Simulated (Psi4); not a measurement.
# UB3LYP/def2-TZVPP run of AlF2 (SMILES [F][Al][F])

Aim: the vertical ionisation energy of AlF2 at UB3LYP/def2-TZVPP, from 2 runs. 

The results are computed with Psi4 1.11.

### 1 The system as given

AlF2: 3 atoms, total charge 0, spin state doublet. As SMILES, `[F][Al][F]`. Geometry: relaxed at PBE0-D4/def2-TZVP.

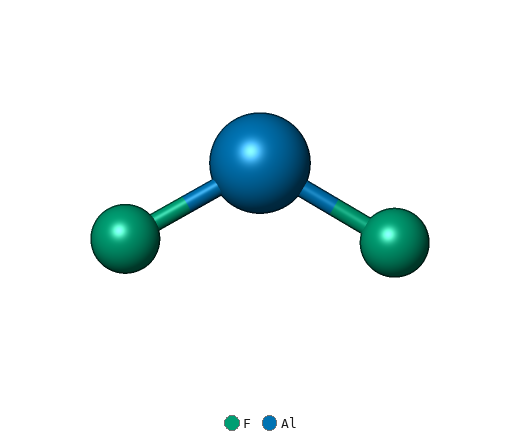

Viewed from a chosen angle; fluorine teal, aluminium blue.

### 2 Energy and forces at UB3LYP/def2-TZVPP

File input.in:

```
memory 1600 mb

molecule {
  0 2
  F      0.533000    -1.361200     0.136400
  Al     0.388700     0.275400     0.245200
  F     -0.932500     1.021000    -0.394800
  units angstrom
  symmetry c1
}

set basis def2-TZVPP
set reference uks
set puream true
set e_convergence 1e-09
set d_convergence 1e-08
set scf_type pk
set dft_radial_points 99
set dft_spherical_points 590
set maxiter 200

gradient('b3lyp')
```

On the command line:

```bash
$ psi4 input.in input.out -n 1
```

input.out:

```text
Psi4 1.11 release

  Memory set to   1.490 GiB by Python driver.

gradient() will perform analytic gradient computation.

   => Loading Basis Set <=

    Name: DEF2-TZVPP
    Role: ORBITAL
    Keyword: BASIS

         ---------------------------------------------------------
                                   SCF
                              UKS Reference
                        1 Threads,   1525 MiB Core
         ---------------------------------------------------------

  ==> Geometry <==

    Molecular point group: c1
    Full point group: Cs

    Geometry (in Angstrom), charge = 0, multiplicity = 2:

       Center              X                  Y                   Z               Mass
    ------------   -----------------  -----------------  -----------------  -----------------
         F            0.481101511460    -1.383050572050    -0.000000000000    18.998403162730
         AL           0.407001921208     0.261828979991    -0.000000000000    26.981538530000
         F           -1.059125776173     1.011200967039     0.000000000000    18.998403162730

  Running in c1 symmetry.

  Rotational constants: A =      1.55996  B =      0.21896  C =      0.19201 [cm^-1]
  Rotational constants: A =  46766.27906  B =   6564.33868  C =   5756.34987 [MHz]
  Nuclear repulsion =   90.260752901983039

  Charge       = 0
  Multiplicity = 2
  Electrons    = 31
  Nalpha       = 16
  Nbeta        = 15

  ==> Algorithm <==

  SCF Algorithm Type is PK.
  DIIS enabled.
  MOM disabled.
  Fractional occupation disabled.
  Guess Type is SAD.
  Energy threshold   = 1.00e-09
  Density threshold  = 1.00e-08
  Integral threshold = 1.00e-12

  ==> Primary Basis <==

  Basis Set: DEF2-TZVPP
    Blend: DEF2-TZVPP
    Number of shells: 36
    Number of basis functions: 104
    Number of Cartesian functions: 120
    Spherical Harmonics?: true
    Max angular momentum: 3

  ==> DFT Potential <==

   => LibXC <=

    Version 7.1.2

   => Composite Functional: B3LYP <=

    B3LYP Hyb-GGA Exchange-Correlation Functional

    Deriv               =              1
    GGA                 =           TRUE
    Meta                =          FALSE

    Exchange Hybrid     =           TRUE
    MP2 Hybrid          =          FALSE

   => Exchange Functionals <=

    0.0800   Slater exchange
    0.7200         Becke 88

   => Exact (HF) Exchange <=

    0.2000               HF

   => Correlation Functionals <=

    0.1900   Vosko, Wilk & Nusair (VWN5_RPA)
    0.8100   Lee, Yang & Parr

   => LibXC Density Thresholds  <==

    XC_HYB_GGA_XC_B3LYP:  1.00E-15

   => Molecular Quadrature <=

    Radial Scheme          =       TREUTLER
    Pruning Scheme         =           NONE
    Nuclear Scheme         =       TREUTLER

    Blocking Scheme        =         OCTREE
    BS radius alpha        =              1
    Pruning alpha          =              1
    Radial Points          =             99
    Spherical Points       =            590
    Total Points           =         168839
    Total Blocks           =           1321
    Max Points             =            256
    Max Functions          =            101
    Weights Tolerance      =       1.00E-15

  ==> Integral Setup <==

  Using in-core PK algorithm.
   Calculation information:
      Number of atoms:                   3
      Number of AO shells:              36
      Number of primitives:             67
      Number of atomic orbitals:       120
      Number of basis functions:       104

      Integral cutoff                 1.00e-12
      Number of threads:                 1

  Performing in-core PK
  Using 29817060 doubles for integral storage.
  We computed 194758 shell quartets total.
  Whereas there are 222111 unique shell quartets.

  ==> DiskJK: Disk-Based J/K Matrices <==

    J tasked:                  Yes
    K tasked:                  Yes
    wK tasked:                  No
    Memory [MiB]:              892
    Schwarz Cutoff:          1E-12

  Cached 50.0% of DFT collocation blocks in 0.191 [GiB].

  Minimum eigenvalue in the overlap matrix is 5.9360625427E-03.
  Reciprocal condition number of the overlap matrix is 1.4486989382E-03.
    Using symmetric orthogonalization.

  ==> Pre-Iterations <==

  SCF Guess: Superposition of Atomic Densities via on-the-fly atomic UHF (no occupation information).

   -------------------------
    Irrep   Nso     Nmo
   -------------------------
     A        104     104
   -------------------------
    Total     104     104
   -------------------------

  ==> Iterations <==

                        Total Energy        Delta E     RMS |[F,P]|

   @UKS iter SAD:  -441.66228539999031   -4.41662e+02   0.00000e+00
   @UKS iter   1:  -442.17202954570297   -5.09744e-01   7.25836e-03 DIIS/ADIIS
   @UKS iter   2:  -441.63000685557654    5.42023e-01   1.45021e-02 DIIS/ADIIS
   @UKS iter   3:  -442.34632151441997   -7.16315e-01   7.83129e-04 DIIS/ADIIS
   @UKS iter   4:  -442.34761192924077   -1.29041e-03   1.61842e-04 DIIS/ADIIS
   @UKS iter   5:  -442.34768087345117   -6.89442e-05   3.40354e-05 DIIS
   @UKS iter   6:  -442.34768703758357   -6.16413e-06   4.80725e-06 DIIS
   @UKS iter   7:  -442.34768719768601   -1.60102e-07   1.86322e-06 DIIS
   @UKS iter   8:  -442.34768721355255   -1.58665e-08   3.27326e-07 DIIS
   @UKS iter   9:  -442.34768721383426   -2.81716e-10   3.54742e-07 DIIS
   @UKS iter  10:  -442.34768721424280   -4.08534e-10   4.99525e-08 DIIS
   @UKS iter  11:  -442.34768721425439   -1.15961e-11   6.15446e-09 DIIS
  Energy and wave function converged.

  ==> Post-Iterations <==

   Electrons on quadrature grid:
      Nalpha   =   16.0000004322 ; deviation = 4.322e-07
      Nbeta    =   15.0000004795 ; deviation = 4.795e-07
      Ntotal   =   31.0000009117 ; deviation = 9.117e-07

   @Spin Contamination Metric:   7.820816177E-04
   @S^2 Expected:                7.500000000E-01
   @S^2 Observed:                7.507820816E-01
   @S   Expected:                5.000000000E-01
   @S   Observed:                5.000000000E-01

    Orbital Energies [Eh]
    ---------------------

    Alpha Occupied:

       1A    -56.076637     2A    -24.661919     3A    -24.661918
       4A     -4.182625     5A     -2.737694     6A     -2.735161
       7A     -2.732651     8A     -1.166427     9A     -1.158844
      10A     -0.496635    11A     -0.461980    12A     -0.435567
      13A     -0.432889    14A     -0.419804    15A     -0.413361
      16A     -0.249931

    Alpha Virtual:

      17A     -0.059001    18A      0.012694    19A      0.023040
      20A      0.127253    21A      0.158980    22A      0.159362
      23A      0.190087    24A      0.193264    25A      0.204351
      26A      0.238506    27A      0.297906    28A      0.361481
      29A      0.540155    30A      0.567970    31A      0.619811
      32A      0.634596    33A      0.634872    34A      0.636237
      35A      0.684610    36A      0.699163    37A      0.700436
      38A      0.707984    39A      0.727148    40A      0.781010
      41A      0.809196    42A      0.843998    43A      0.863017
      44A      0.920400    45A      0.940912    46A      0.950033
      47A      1.042995    48A      1.138628    49A      1.798143
      50A      1.818129    51A      1.968580    52A      1.988009
      53A      2.053232    54A      2.073125    55A      2.091157
      56A      2.299219    57A      2.340283    58A      2.348102
      59A      2.456962    60A      2.522728    61A      2.619265
      62A      3.079698    63A      3.092734    64A      3.102031
      65A      3.201127    66A      3.223907    67A      3.265199
      68A      3.348191    69A      3.380181    70A      3.404528
      71A      3.532694    72A      3.795643    73A      3.954779
      74A      4.028718    75A      6.845015    76A      6.850191
      77A      6.853655    78A      6.856276    79A      6.859473
      80A      6.868643    81A      6.870015    82A      6.871141
      83A      6.873039    84A      6.873636    85A      6.878317
      86A      6.880649    87A      6.881399    88A      6.892115
      89A      7.579773    90A      8.266296    91A      8.291877
      92A      8.316764    93A      8.327585    94A      8.503163
      95A      8.523661    96A      8.544632    97A      8.605922
      98A      8.638922    99A      8.728054   100A      9.091865
     101A      9.283997   102A      9.706454   103A     56.716937
     104A     56.745717

    Beta Occupied:

       1A    -56.073288     2A    -24.659611     3A    -24.659609
       4A     -4.177558     5A     -2.734214     6A     -2.729516
       7A     -2.728504     8A     -1.160913     9A     -1.153305
      10A     -0.486309    11A     -0.451407    12A     -0.430834
      13A     -0.430680    14A     -0.418509    15A     -0.410905

    Beta Virtual:

      16A     -0.137405    17A     -0.027397    18A      0.029662
      19A      0.037931    20A      0.148910    21A      0.179549
      22A      0.181632    23A      0.205797    24A      0.206441
      25A      0.212188    26A      0.248550    27A      0.310266
      28A      0.374541    29A      0.547308    30A      0.575343
      31A      0.629305    32A      0.636147    33A      0.651043
      34A      0.663581    35A      0.698886    36A      0.703138
      37A      0.728864    38A      0.729394    39A      0.752544
      40A      0.792455    41A      0.816894    42A      0.862212
      43A      0.882961    44A      0.924317    45A      0.942866
      46A      0.980700    47A      1.048573    48A      1.153926
      49A      1.809346    50A      1.839390    51A      1.972589
      52A      1.989903    53A      2.056304    54A      2.076588
      55A      2.092463    56A      2.301903    57A      2.344784
      58A      2.351556    59A      2.464707    60A      2.527726
      61A      2.623348    62A      3.088839    63A      3.102456
      64A      3.104931    65A      3.207052    66A      3.227790
      67A      3.268052    68A      3.350631    69A      3.384039
      70A      3.410022    71A      3.539423    72A      3.798514
      73A      3.960018    74A      4.036548    75A      6.849273
      76A      6.854273    77A      6.856662    78A      6.857998
      79A      6.862609    80A      6.871758    81A      6.872231
      82A      6.872681    83A      6.875767    84A      6.875871
      85A      6.882579    86A      6.883674    87A      6.884656
      88A      6.896149    89A      7.585350    90A      8.269004
      91A      8.293621    92A      8.320519    93A      8.329171
      94A      8.509739    95A      8.528839    96A      8.550065
      97A      8.614267    98A      8.645597    99A      8.736575
     100A      9.095858   101A      9.291985   102A      9.709593
     103A     56.719268   104A     56.748062

    Final Occupation by Irrep:
              A
    DOCC [    15 ]
    SOCC [     1 ]
    NA   [    16 ]
    NB   [    15 ]

  @UKS Final Energy:  -442.34768721425439

   => Energetics <=

    Nuclear Repulsion Energy =             90.2607529019830395
    One-Electron Energy =                -796.5613859465078122
    Two-Electron Energy =                 296.0055270413436688
    DFT Exchange-Correlation Energy =     -32.0525812110732389
    Empirical Dispersion Energy =           0.0000000000000000
    VV10 Nonlocal Energy =                  0.0000000000000000
    Total Energy =                       -442.3476872142543925

  UHF NO Occupations:
  HONO-2 :   14  A 1.9998827
  HONO-1 :   15  A 1.9997884
  HONO-0 :   16  A 1.0000000
  LUNO+0 :   17  A 0.0002116
  LUNO+1 :   18  A 0.0001173
  LUNO+2 :   19  A 0.0000417
  LUNO+3 :   20  A 0.0000096

Computation Completed

Properties will be evaluated at   0.000000,   0.000000,   0.000000 [a0]

Properties computed using the SCF density matrix

 Multipole Moments:

 ------------------------------------------------------------------------------------
     Multipole            Electronic (a.u.)      Nuclear  (a.u.)        Total (a.u.)
 ------------------------------------------------------------------------------------

 L = 1.  Multiply by 2.5417464519 to convert [e a0] to [Debye]
 Dipole X            :          0.4507134            0.1678201            0.6185335
 Dipole Y            :          0.2899615            0.1079606            0.3979221
 Dipole Z            :          0.0000000           -0.0000000            0.0000000
 Magnitude           :                                                    0.7354765

 ------------------------------------------------------------------------------------

	total time  =          9 seconds =       0.15 minutes

         ------------------------------------------------------------
                                   SCF GRAD
         ------------------------------------------------------------

  ==> Geometry <==

    Molecular point group: c1
    Full point group: Cs

    Geometry (in Angstrom), charge = 0, multiplicity = 2:

       Center              X                  Y                   Z               Mass
    ------------   -----------------  -----------------  -----------------  -----------------
         F            0.481101511460    -1.383050572050    -0.000000000000    18.998403162730
         AL           0.407001921208     0.261828979991    -0.000000000000    26.981538530000
         F           -1.059125776173     1.011200967039     0.000000000000    18.998403162730

  Nuclear repulsion =   90.260752901983039

  ==> Basis Set <==

  Basis Set: DEF2-TZVPP
    Blend: DEF2-TZVPP
    Number of shells: 36
    Number of basis functions: 104
    Number of Cartesian functions: 120
    Spherical Harmonics?: true
    Max angular momentum: 3

  ==> DirectJKGrad: Integral-Direct SCF Gradients <==

    Gradient:                    1
    J tasked:                  Yes
    K tasked:                  Yes
    wK tasked:                  No
    Integrals threads:           1
    Schwarz Cutoff:          1E-12

  ==> DFT Potential <==

   => LibXC <=

    Version 7.1.2

   => Composite Functional: B3LYP <=

    B3LYP Hyb-GGA Exchange-Correlation Functional

    Deriv               =              1
    GGA                 =           TRUE
    Meta                =          FALSE

    Exchange Hybrid     =           TRUE
    MP2 Hybrid          =          FALSE

   => Exchange Functionals <=

    0.0800   Slater exchange
    0.7200         Becke 88

   => Exact (HF) Exchange <=

    0.2000               HF

   => Correlation Functionals <=

    0.1900   Vosko, Wilk & Nusair (VWN5_RPA)
    0.8100   Lee, Yang & Parr

   => LibXC Density Thresholds  <==

    XC_HYB_GGA_XC_B3LYP:  1.00E-15

   => Molecular Quadrature <=

    Radial Scheme          =       TREUTLER
    Pruning Scheme         =           NONE
    Nuclear Scheme         =       TREUTLER

    Blocking Scheme        =         OCTREE
    BS radius alpha        =              1
    Pruning alpha          =              1
    Radial Points          =             99
    Spherical Points       =            590
    Total Points           =         168839
    Total Blocks           =           1321
    Max Points             =            256
    Max Functions          =            101
    Weights Tolerance      =       1.00E-15

  -Total Gradient:
     Atom            X                  Y                   Z
    ------   -----------------  -----------------  -----------------
       1       -0.000354858492     0.003465226674    -0.000000000000
       2       -0.002610582720    -0.001674228643     0.000000000000
       3        0.003010751681    -0.001761847011     0.000000000000

	total time  =          5 seconds =       0.08 minutes

    Psi4 run time: 0:00:14.05
```

Run time: 15 s. Hardware: 1 thread of Intel Xeon 6975P-C (Granite Rapids), shared host; peak memory 0.63 GiB.

(Part 1 of 2 ends here.)
